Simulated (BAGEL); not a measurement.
**C2F6 (SMILES FC(F)(F)C(F)(F)F) at HF/3-21G (density fitting with cc-pvqz-jkfit)**

What is the vertical singlet–triplet gap of C2F6 at HF/3-21G (density fitting with cc-pvqz-jkfit)? 

Program for the calculation: BAGEL 1.2.2.

2 further runs of the same task are left out: 2 that didn't finish.

### 1 The system as given

C2F6: 8 atoms, total charge 0, spin state singlet. SMILES: `FC(F)(F)C(F)(F)F`. The coordinates come from a PBE0-D4/def2-TZVP relaxation.

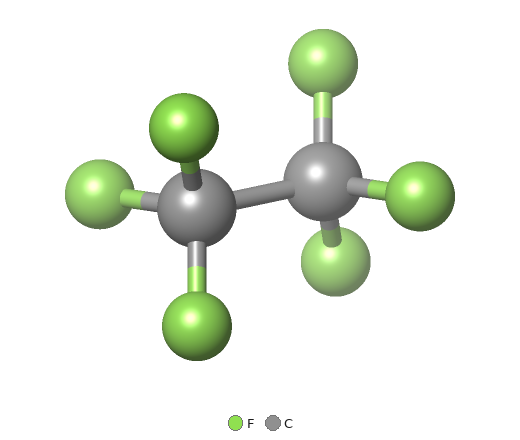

The structure, seen from a chosen angle (fluorine green, carbon grey).

### 2 The energy at HF/3-21G (density fitting with cc-pvqz-jkfit)

job.json

```json
{ "bagel" : [

{
  "title" : "molecule",
  "basis" : "3-21g",
  "df_basis" : "cc-pvqz-jkfit",
  "angstrom" : true,
  "geometry" : [
    { "atom" : "F", "xyz" : [    1.065570,   -0.767260,    1.152000 ] },
    { "atom" : "C", "xyz" : [    0.662650,   -0.397300,   -0.054910 ] },
    { "atom" : "F", "xyz" : [    1.596070,    0.361280,   -0.610920 ] },
    { "atom" : "F", "xyz" : [    0.478560,   -1.476610,   -0.801220 ] },
    { "atom" : "C", "xyz" : [   -0.662670,    0.397270,    0.054890 ] },
    { "atom" : "F", "xyz" : [   -0.477000,    1.479670,    0.796360 ] },
    { "atom" : "F", "xyz" : [   -1.068680,    0.762200,   -1.152500 ] },
    { "atom" : "F", "xyz" : [   -1.594500,   -0.359250,    0.616310 ] }
  ]
},
{ "title" : "hf" },
{ "title" : "print", "file" : "orbitals.molden", "orbitals" : true }

]}
```

Command:

```bash
$ BAGEL_NUM_THREADS=1 BAGEL job.json > job.out
```

Log:

```text
* using 1 threads per process

  ===============================================================
  ===============================================================

  *** Geometry ***

  { "atom" : "F", "xyz" : [      2.013635,     -1.449911,      2.176964 ] },
  { "atom" : "C", "xyz" : [      1.252227,     -0.750788,     -0.103765 ] },
  { "atom" : "F", "xyz" : [      3.016135,      0.682720,     -1.154471 ] },
  { "atom" : "F", "xyz" : [      0.904347,     -2.790388,     -1.514086 ] },
  { "atom" : "C", "xyz" : [     -1.252265,      0.750731,      0.103727 ] },
  { "atom" : "F", "xyz" : [     -0.901399,      2.796171,      1.504902 ] },
  { "atom" : "F", "xyz" : [     -2.019513,      1.440349,     -2.177909 ] },
  { "atom" : "F", "xyz" : [     -3.013168,     -0.678884,      1.164657 ] },

  Number of auxiliary basis functions:      848

  Since a DF basis is specified, we compute 2- and 3-index integrals:
    o Being stored without compression. Storage requirement is 0.035 GB

  Number of basis functions:       72
  Number of electrons      :       66

    * METHOD: MOLECULE                             1.04

  *** RHF ***

  === Nuclear Repulsion ===
   464.0424118591

      * DIIS with orbital gradients will be used.

  === RHF iteration (3-21g) ===
      0       -668.35473336          0.03156014           0.16
      1       -668.61304944          0.01995445           0.15
      2       -668.74103753          0.00133822           0.15
      3       -668.74276257          0.00022869           0.20
      4       -668.74282352          0.00004538           0.23
      5       -668.74282545          0.00000610           0.16
      6       -668.74282548          0.00000114           0.15
      7       -668.74282548          0.00000022           0.15
      8       -668.74282548          0.00000007           0.15
      9       -668.74282548          0.00000003           0.15
     10       -668.74282548          0.00000001           0.15
    * SCF iteration converged.

    * Permanent dipole moment:
           (    0.000059,     0.000085,     0.000070) a.u.

    * METHOD: HF                                   2.13

    * METHOD: PRINT                                0.01

  ===============================================================
```

Run time: 5.4 s. Hardware: 1 thread of Intel Xeon 6975P-C (Granite Rapids), shared host; peak memory 0.17 GiB.

### 3 The triplet at the same level

input.json

```json
{ "bagel": [

{
  "title": "molecule",
  "basis": "3-21g",
  "df_basis": "cc-pvqz-jkfit",
  "angstrom": true,
  "geometry": [
    { "atom": "F", "xyz": [       1.065570,      -0.767260,       1.152000 ] },
    { "atom": "C", "xyz": [       0.662650,      -0.397300,      -0.054910 ] },
    { "atom": "F", "xyz": [       1.596070,       0.361280,      -0.610920 ] },
    { "atom": "F", "xyz": [       0.478560,      -1.476610,      -0.801220 ] },
    { "atom": "C", "xyz": [      -0.662670,       0.397270,       0.054890 ] },
    { "atom": "F", "xyz": [      -0.477000,       1.479670,       0.796360 ] },
    { "atom": "F", "xyz": [      -1.068680,       0.762200,      -1.152500 ] },
    { "atom": "F", "xyz": [      -1.594500,      -0.359250,       0.616310 ] }
  ]
},

{
  "title": "uhf",
  "nopen": 2
},

{
  "title": "print",
  "file": "orbitals.molden",
  "orbitals": true
}

]}
```

Command:

```bash
$ BAGEL_NUM_THREADS=1 BAGEL input.json > input.out
```

Log:

```text
* using 1 threads per process

  ===============================================================
  ===============================================================

  *** Geometry ***

  { "atom" : "F", "xyz" : [      2.013635,     -1.449911,      2.176964 ] },
  { "atom" : "C", "xyz" : [      1.252227,     -0.750788,     -0.103765 ] },
  { "atom" : "F", "xyz" : [      3.016135,      0.682720,     -1.154471 ] },
  { "atom" : "F", "xyz" : [      0.904347,     -2.790388,     -1.514086 ] },
  { "atom" : "C", "xyz" : [     -1.252265,      0.750731,      0.103727 ] },
  { "atom" : "F", "xyz" : [     -0.901399,      2.796171,      1.504902 ] },
  { "atom" : "F", "xyz" : [     -2.019513,      1.440349,     -2.177909 ] },
  { "atom" : "F", "xyz" : [     -3.013168,     -0.678884,      1.164657 ] },

  Number of auxiliary basis functions:      848

  Since a DF basis is specified, we compute 2- and 3-index integrals:
    o Being stored without compression. Storage requirement is 0.035 GB

  Number of basis functions:       72
  Number of electrons      :       66

    * METHOD: MOLECULE                             0.88

  *** Open-shell HF ***

  === Nuclear Repulsion ===
   464.0424118591

      * DIIS with orbital gradients will be used.

  === UHF iteration (3-21g) ===
      0       -667.89123760          0.05889628           0.41
      1       -668.11575603          0.04034599           0.35
      2       -668.20142619          0.02559852           0.37
      3       -668.25623767          0.00091794           0.37
      4       -668.25675579          0.00040366           0.31
      5       -668.25692424          0.00021687           0.31
      6       -668.25701624          0.00015253           0.35
      7       -668.25706127          0.00010902           0.42
      8       -668.25709928          0.00008137           0.42
      9       -668.25713205          0.00006977           0.36
     10       -668.25715403          0.00006304           0.32
     11       -668.25718074          0.00005818           0.42
     12       -668.25722907          0.00005206           0.40
     13       -668.25726708          0.00004845           0.40
     14       -668.25728911          0.00004731           0.41
     15       -668.25730805          0.00004625           0.42
     16       -668.25733183          0.00004566           0.40
     17       -668.25735285          0.00004541           0.31
     18       -668.25736852          0.00004453           0.45
     19       -668.25740923          0.00004438           0.38
     20       -668.25751862          0.00004258           0.40
     21       -668.25751732          0.00003625           0.43
     22       -668.25757394          0.00003389           0.42
     23       -668.25763339          0.00002935           0.44
     24       -668.25760948          0.00008257           0.41
     25       -668.25766301          0.00002969           0.40
     26       -668.25766577          0.00001869           0.42
     27       -668.25767038          0.00000956           0.42
     28       -668.25767085          0.00000566           0.43
     29       -668.25767100          0.00000369           0.43
     30       -668.25767104          0.00000248           0.39
     31       -668.25767104          0.00000203           0.42
     32       -668.25767105          0.00000186           0.31
     33       -668.25767103          0.00000162           0.32
     34       -668.25767104          0.00000146           0.37
     35       -668.25767106          0.00000132           0.37
     36       -668.25767108          0.00000122           0.38
     37       -668.25767113          0.00000097           0.38
     38       -668.25767117          0.00000076           0.39
     39       -668.25767120          0.00000052           0.42
     40       -668.25767121          0.00000034           0.44
     41       -668.25767121          0.00000022           0.41
     42       -668.25767121          0.00000016           0.41
     43       -668.25767121          0.00000013           0.32
     44       -668.25767121          0.00000008           0.32
     45       -668.25767121          0.00000006           0.32
     46       -668.25767121          0.00000005           0.31
     47       -668.25767121          0.00000004           0.38
     48       -668.25767121          0.00000004           0.37
     49       -668.25767121          0.00000003           0.39
     50       -668.25767121          0.00000002           0.39
     51       -668.25767121          0.00000002           0.39
     52       -668.25767121          0.00000001           0.41
    * SCF iteration converged.

    * S^2 (UHF) is 2.0156

    * Permanent dipole moment:
           (   -0.000108,    -0.000145,    -0.000443) a.u.

    * METHOD: UHF                                 20.75

    * METHOD: PRINT                                0.01

  ===============================================================
```

Wall time 24 s (1 thread of Intel Xeon 6975P-C (Granite Rapids), shared host); peak memory 0.17 GiB.

### 4 Outcome

At HF/3-21G (density fitting with cc-pvqz-jkfit):

| quantity | value |
| --- | --- |
| singlet: total energy | -668.74283 Eh |
| singlet: dipole moment | 0.00 D |
| singlet: HOMO energy | -15.86 eV |
| singlet: LUMO energy | 7.57 eV |
| singlet: HOMO–LUMO gap | 23.43 eV |
| triplet: total energy | -668.25767 Eh |
| triplet: dipole moment | 0.00 D |
| triplet: ⟨S²⟩ | 2.016 |
| vertical energy of the triplet above the singlet | 13.202 eV |

At this shape the triplet lies 13.20 eV (304 kcal/mol) above the singlet.
